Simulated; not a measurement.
# Work function of Ta(110)

A slab of Ta(110) between vacuum on both sides (PBE, 15 × 15 k-points in the plane). The curve is the electrostatic potential energy of an electron, averaged over planes parallel to the surface; zero is the Fermi level.

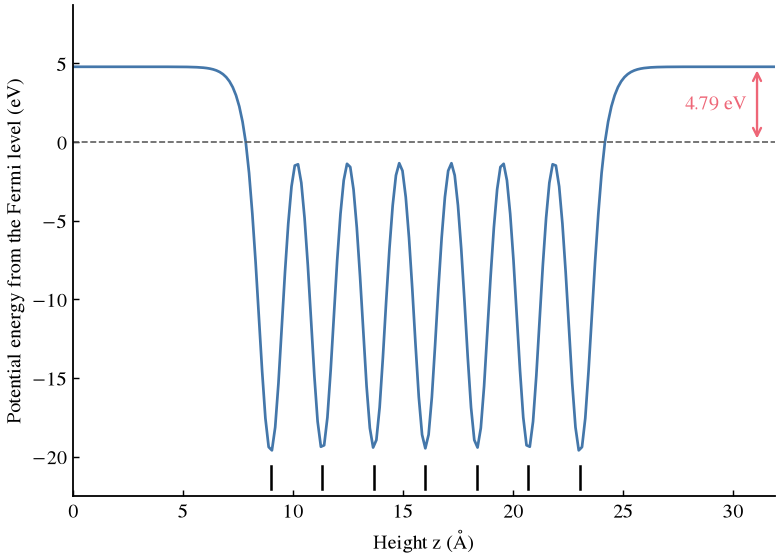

Away from the slab the potential is flat, and its height above the Fermi level is the work function: 4.79 eV on both faces. The ticks at the foot mark the seven atomic layers, 14.0 Å from the first to the last. Near the atoms the curve depends on how their cores are smoothed; only its flat parts count here. With so few layers the work function can still change by about a tenth of an eV as the slab grows.

Unless a measurement is named, the values are calculated.

Cost of the run (SCF, PBE, Ta, 7 atoms, k-mesh 15×15×1, cutoff 420 eV): 2 min of wall time on 2 threads of Arm Neoverse N1, shared host.
